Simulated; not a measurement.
## Geometry relaxation, with input and output: CH4F2NSi (part 1 of 2)

System: CH4F2NSi, multiplicity 2, SMILES [CH2][Si](N)(F)F.
Method: HF/STO-3G, UHF.

The geometry comes from this level: PBE0-D4/def2-TZVP. Figures and captions count atoms from 1; the log counts them from 0 in places.

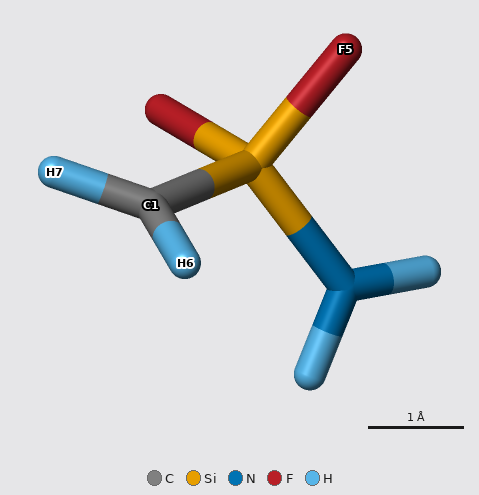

*The starting structure (stick view, seen at a tilt; atoms are numbered from 1 in the order of the input).*

Input file
```yaml
crystal:
  periodic: [false, false, false]
  atoms:
    - {symbol: C, position_ang: [-0.763100, 1.160900, -0.667300]}
    - {symbol: Si, position_ang: [0.513100, -0.062600, -0.222300]}
    - {symbol: "N", position_ang: [0.040900, -1.027100, 1.079700]}
    - {symbol: F, position_ang: [0.867500, -0.865400, -1.552600]}
    - {symbol: F, position_ang: [1.891100, 0.605000, 0.209000]}
    - {symbol: H, position_ang: [-1.341000, 1.694200, 0.079700]}
    - {symbol: H, position_ang: [-0.975600, 1.430100, -1.696400]}
    - {symbol: H, position_ang: [-0.863600, -1.465700, 1.112900]}
    - {symbol: H, position_ang: [0.719500, -1.515700, 1.640200]}
basis:
  gaussian:
    orbitals: STO-3G
output: {orbitals: {seedname: orbitals}}
magnetization:
  spin_polarized: true
  initial_magnetization: 1
hamiltonian:
  xc: hf
relax:
  f_tol: 0.002
```

Launch command:
```bash
dft run in.yaml --threads 1 --pin off --max-ram 3480MiB --events-out events.jsonl --progress --plain --runs-dir runs
```

The program's output
```
The last accepted step is kept in runs//last_step.txt (removed where the run ends without a failure and the disk answers)
Functional definition: HF
  name "HF"
  exchange = exact_x
  correlation = 0
474 factors; integrals over basis functions are off by at most 1.1e-5 eV
mean field evaluation 1: about -15648.5174 eV, gradient 1.8e1 eV
mean field evaluation 2: about -15648.5967 eV, gradient 1.8e1 eV
mean field evaluation 4: about -15651.3697 eV, gradient 1.3e0 eV
mean field evaluation 8: about -15651.3976 eV, gradient 1.6e-2 eV
mean field -15651.39757162 eV, -575.1782518586 hartree, gradient 4.5e-5 eV, S^2 0.765161; 0 other end points of the search recorded, 0 dependent functions left out
the calculation of the forces begins
reference -15651.39757162 eV, -575.1782518586 hartree; 25, 24 occupied and 8, 9 virtual orbitals, 474 factors
relax step   1: F+E_penalty+E_count = -15651.39757162 eV  Δ(F+E_penalty+E_count) = +0.000e0 eV  max|allowed force component| = 4.262e-1 eV/Å  Δτ_max = 0.0000 Å  (30 SCF iters, accepted)
these checks for a lower state are left out or cut short: starts, cluster_reference, orbital_swaps, neighbouring_geometries, increment
474 factors; integrals over basis functions are off by at most 1.2e-5 eV
mean field evaluation 16: about -15651.4191 eV, gradient 1.1e-5 eV
mean field -15651.41910495 eV, -575.1790431941 hartree, gradient 1.1e-5 eV, S^2 0.765138; 0 other end points of the search recorded, 0 dependent functions left out
[... from here on the field's lines of each further geometry are left out, up to the last ...]
relax step   2: F+E_penalty+E_count = -15651.41910495 eV  Δ(F+E_penalty+E_count) = -2.153e-2 eV  max|allowed force component| = 1.881e-1 eV/Å  Δτ_max = 0.0334 Å  (26 SCF iters, accepted)
relax step   3: F+E_penalty+E_count = -15651.42817129 eV  Δ(F+E_penalty+E_count) = -9.066e-3 eV  max|allowed force component| = 2.022e-1 eV/Å  Δτ_max = 0.0455 Å  (25 SCF iters, accepted)
relax step   4: F+E_penalty+E_count = -15651.43191517 eV  Δ(F+E_penalty+E_count) = -3.744e-3 eV  max|allowed force component| = 5.906e-1 eV/Å  Δτ_max = 0.1257 Å  (32 SCF iters, accepted)
relax step   5: F+E_penalty+E_count = -15651.43731438 eV  Δ(F+E_penalty+E_count) = -5.399e-3 eV  max|allowed force component| = 1.916e-1 eV/Å  Δτ_max = 0.0405 Å  (25 SCF iters, accepted)
relax step   6: F+E_penalty+E_count = -15651.43864449 eV  Δ(F+E_penalty+E_count) = -1.330e-3 eV  max|allowed force component| = 7.347e-2 eV/Å  Δτ_max = 0.0301 Å  (25 SCF iters, accepted)
relax step   7: F+E_penalty+E_count = -15651.43888961 eV  Δ(F+E_penalty+E_count) = -2.451e-4 eV  max|allowed force component| = 1.182e-1 eV/Å  Δτ_max = 0.0401 Å  (25 SCF iters, accepted)
relax step   8: F+E_penalty+E_count = -15651.43975468 eV  Δ(F+E_penalty+E_count) = -8.651e-4 eV  max|allowed force component| = 3.527e-2 eV/Å  Δτ_max = 0.0235 Å  (26 SCF iters, accepted)
relax step   9: F+E_penalty+E_count = -15651.44009609 eV  Δ(F+E_penalty+E_count) = -3.414e-4 eV  max|allowed force component| = 8.780e-2 eV/Å  Δτ_max = 0.0378 Å  (25 SCF iters, accepted)
relax step  10: F+E_penalty+E_count = -15651.44020430 eV  Δ(F+E_penalty+E_count) = -1.082e-4 eV  max|allowed force component| = 5.130e-2 eV/Å  Δτ_max = 0.0150 Å  (26 SCF iters, accepted)
relax step  11: F+E_penalty+E_count = -15651.44032220 eV  Δ(F+E_penalty+E_count) = -1.179e-4 eV  max|allowed force component| = 1.115e-1 eV/Å  Δτ_max = 0.0391 Å  (25 SCF iters, accepted)
relax step  12: F+E_penalty+E_count = -15651.44066186 eV  Δ(F+E_penalty+E_count) = -3.397e-4 eV  max|allowed force component| = 2.973e-2 eV/Å  Δτ_max = 0.0146 Å  (26 SCF iters, accepted)
relax step  13: F+E_penalty+E_count = -15651.44080639 eV  Δ(F+E_penalty+E_count) = -1.445e-4 eV  max|allowed force component| = 3.409e-2 eV/Å  Δτ_max = 0.0266 Å  (25 SCF iters, accepted)
relax step  14: F+E_penalty+E_count = -15651.44090379 eV  Δ(F+E_penalty+E_count) = -9.740e-5 eV  max|allowed force component| = 3.641e-2 eV/Å  Δτ_max = 0.0289 Å  (25 SCF iters, accepted)
relax step  15: F+E_penalty+E_count = -15651.44097058 eV  Δ(F+E_penalty+E_count) = -6.680e-5 eV  max|allowed force component| = 3.360e-2 eV/Å  Δτ_max = 0.0220 Å  (25 SCF iters, accepted)
relax step  16: F+E_penalty+E_count = -15651.44102050 eV  Δ(F+E_penalty+E_count) = -4.991e-5 eV  max|allowed force component| = 2.747e-2 eV/Å  Δτ_max = 0.0268 Å  (25 SCF iters, accepted)
relax step  17: F+E_penalty+E_count = -15651.44105111 eV  Δ(F+E_penalty+E_count) = -3.062e-5 eV  max|allowed force component| = 1.948e-2 eV/Å  Δτ_max = 0.0162 Å  (26 SCF iters, accepted)
relax step  18: F+E_penalty+E_count = -15651.44106677 eV  Δ(F+E_penalty+E_count) = -1.566e-5 eV  max|allowed force component| = 9.998e-3 eV/Å  Δτ_max = 0.0072 Å  (27 SCF iters, accepted)
relax step  19: F+E_penalty+E_count = -15651.44107084 eV  Δ(F+E_penalty+E_count) = -4.072e-6 eV  max|allowed force component| = 1.121e-3 eV/Å  Δτ_max = 0.0057 Å  (27 SCF iters, accepted)
the calculation of the forces begins
reference -15651.44107125 eV, -575.1798504406 hartree; 25, 24 occupied and 8, 9 virtual orbitals, 474 factors
relax step  20: F+E_penalty+E_count = -15651.44107125 eV  Δ(F+E_penalty+E_count) = -4.067e-7 eV  max|allowed force component| = 6.901e-4 eV/Å  Δτ_max = 0.0028 Å  (27 SCF iters, accepted)
474 factors; integrals over basis functions are off by at most 1.7e-5 eV
mean field evaluation 160: about -15651.4411 eV, gradient 1.4e-5 eV
```

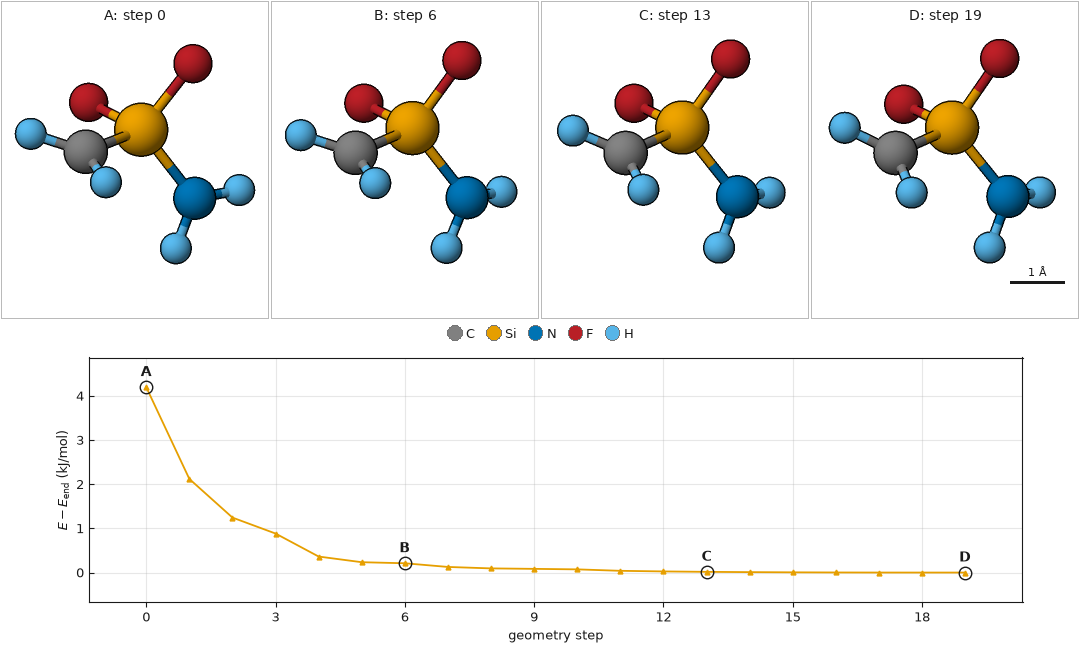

*Frames of the relaxation (ball-and-stick view, seen at a tilt) above the curves, on which the letters mark them (the first geometry is step 0 here and step 1 in the log).*

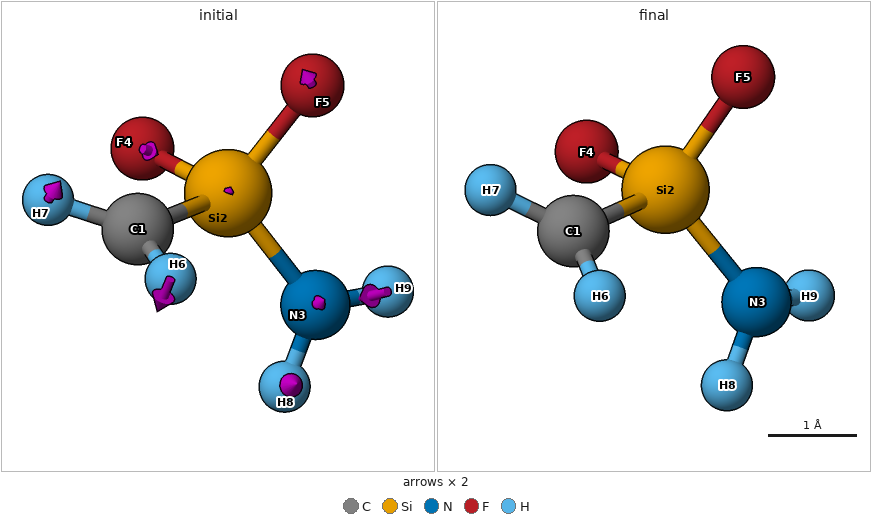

*Before (left) and after (right) the relaxation, at one scale (ball-and-stick view, seen at a tilt). The pink arrows give the displacements, magnified 2 times.*

The atom that moves furthest after the best rigid fit is H9 (0.27 Å). By element the largest moves are H 0.27 Å, F 0.14 Å, N 0.09 Å, Si 0.04 Å, C 0.03 Å. Distances before and after: Si2–N3 1.688 → 1.705 Å, N3–H8 1.006 → 1.016 Å, Si2–F4 1.594 → 1.602 Å, C1–Si2 1.823 → 1.829 Å. Among the angles that change: C1–Si2–F4 106.9° → 110.3°, N3–Si2–F4 114.7° → 111.7°, H8–N3–H9 112.1° → 109.3°. After 19 geometry steps the energy has fallen by 4.20 kJ/mol. Largest force component: 0.43 eV/Å at the start, 0.00069 eV/Å at the end. (Atoms are counted from 1 in the order of the input.)

```
mean field -15651.44107125 eV, -575.1798504406 hartree, gradient 1.0e-5 eV, S^2 0.765150; 1 other end points of the search recorded, 0 dependent functions left out
the calculation of the forces begins
reference -15651.44107125 eV, -575.1798504406 hartree; 25, 24 occupied and 8, 9 virtual orbitals, 474 factors
Total energy: -15651.44107125 eV, -575.1798504406 hartree
Atom 0 at    -0.778129     1.133298    -0.666525 Å, force    -0.000251     0.000064    -0.000070 eV/Å
Atom 1 at     0.551334    -0.041053    -0.221553 Å, force     0.000338    -0.000382     0.000117 eV/Å
Atom 2 at     0.075143    -0.962101     1.132233 Å, force     0.000274     0.000018    -0.000690 eV/Å
Atom 3 at     0.913375    -0.971359    -1.474406 Å, force    -0.000145     0.000175     0.000262 eV/Å
Atom 4 at     1.924681     0.702299     0.130610 Å, force    -0.000157    -0.000009    -0.000014 eV/Å
Atom 5 at    -1.494706     1.495770     0.055190 Å, force    -0.000001     0.000020    -0.000092 eV/Å
Atom 6 at    -0.878521     1.553508    -1.656227 Å, force     0.000089    -0.000041     0.000209 eV/Å
Atom 7 at    -0.897156    -1.240718     1.224012 Å, force     0.000093     0.000057     0.000130 eV/Å
Atom 8 at     0.672778    -1.715944     1.459566 Å, force    -0.000239     0.000099     0.000147 eV/Å
Dipole moment:    -0.310822    -0.111625     0.023403 e Å
```

Trajectory as extended XYZ (Å, eV, eV/Å), 20 frames, from step=1 to step=20
```
9
Properties=species:S:1:pos:R:3:forces:R:3 step=1 energy=-15651.39757
C    -0.7631    1.1609   -0.6673   -0.3126   0.2530   0.1035
Si    0.5131   -0.0626   -0.2223   -0.0648   0.1925  -0.1836
N     0.0409   -1.0271    1.0797   -0.0728   0.2848  -0.2414
F     0.8675   -0.8654   -1.5526    0.0631  -0.3958  -0.1401
F     1.8911    0.6050    0.2090    0.4262   0.3007   0.1307
H    -1.3410    1.6942    0.0797    0.0797  -0.0724  -0.2112
H    -0.9756    1.4301   -1.6964    0.0250  -0.0323   0.2307
H    -0.8636   -1.4657    1.1129   -0.3024  -0.2547   0.1276
H     0.7195   -1.5157    1.6402    0.1585  -0.2757   0.1837
9
Properties=species:S:1:pos:R:3:forces:R:3 step=2 energy=-15651.41911
C    -0.7673    1.1618   -0.6607   -0.0270   0.0347   0.0113
Si    0.5260   -0.0563   -0.2284   -0.1115   0.1399  -0.0748
N     0.0374   -1.0177    1.0749   -0.0518  -0.0141   0.0460
F     0.8832   -0.8929   -1.5419    0.0239  -0.1796  -0.0447
F     1.9058    0.6217    0.2025    0.1881   0.1632   0.0436
H    -1.3462    1.6918    0.0810    0.0128  -0.0170   0.0048
H    -0.9875    1.4303   -1.6832   -0.0061   0.0112  -0.0034
H    -0.8747   -1.4553    1.1087    0.0017  -0.0425   0.0338
H     0.7121   -1.5298    1.6300   -0.0301  -0.0957  -0.0164
9
Properties=species:S:1:pos:R:3:forces:R:3 step=3 energy=-15651.42817
C    -0.7693    1.1642   -0.6619    0.0706  -0.0489  -0.0175
Si    0.5333   -0.0463   -0.2268   -0.0077   0.0089  -0.0555
N     0.0361   -1.0079    1.0806    0.0692  -0.0841   0.2022
F     0.8932   -0.9219   -1.5195    0.0077   0.0182   0.0436
F     1.9138    0.6507    0.1952   -0.0606   0.0025  -0.0259
H    -1.3476    1.6879    0.0829   -0.0211   0.0143   0.0501
H    -0.9962    1.4331   -1.6822   -0.0015   0.0090  -0.0344
H    -0.8803   -1.4405    1.1116    0.0176   0.0437  -0.0475
H     0.7058   -1.5657    1.6029   -0.0742   0.0365  -0.1152
9
Properties=species:S:1:pos:R:3:forces:R:3 step=4 energy=-15651.43191
C    -0.7643    1.1576   -0.6664   -0.0757   0.0235   0.0626
Si    0.5461   -0.0368   -0.2229   -0.1337  -0.1015   0.5117
N     0.0482   -0.9737    1.1301   -0.2718   0.5906  -0.5702
F     0.9104   -0.9459   -1.4859    0.0491  -0.0827  -0.0932
F     1.9167    0.6827    0.1866    0.0203   0.0079  -0.0693
H    -1.3735    1.6429    0.0820    0.0225  -0.0122   0.0013
H    -0.9942    1.4383   -1.6823    0.0342  -0.0104  -0.0663
H    -0.8924   -1.3613    1.1311    0.0662  -0.0213   0.0288
H     0.6918   -1.6500    1.5108    0.2889  -0.3938   0.1946
9
Properties=species:S:1:pos:R:3:forces:R:3 step=5 energy=-15651.43731
C    -0.7704    1.1512   -0.6650   -0.0699   0.0329   0.0346
Si    0.5448   -0.0345   -0.2136    0.0033   0.0613   0.1313
N     0.0514   -0.9621    1.1372    0.1426  -0.1663   0.0017
F     0.9119   -0.9585   -1.4676    0.0356  -0.0251  -0.0532
F     1.9130    0.6993    0.1789    0.0106  -0.0144  -0.0490
H    -1.3788    1.6405    0.0824    0.0220  -0.0154  -0.0470
H    -0.9830    1.4386   -1.6839    0.0141  -0.0037  -0.0014
H    -0.8930   -1.3418    1.1319    0.0335  -0.0152   0.0426
H     0.6929   -1.6790    1.4825   -0.1916   0.1459  -0.0596
```

Cost: the run behind this (9 atoms in its input) took 28 s on one thread of Intel Xeon Platinum 8259CL (Skylake/Cascade Lake). The host was shared with other jobs. The program was a development build.
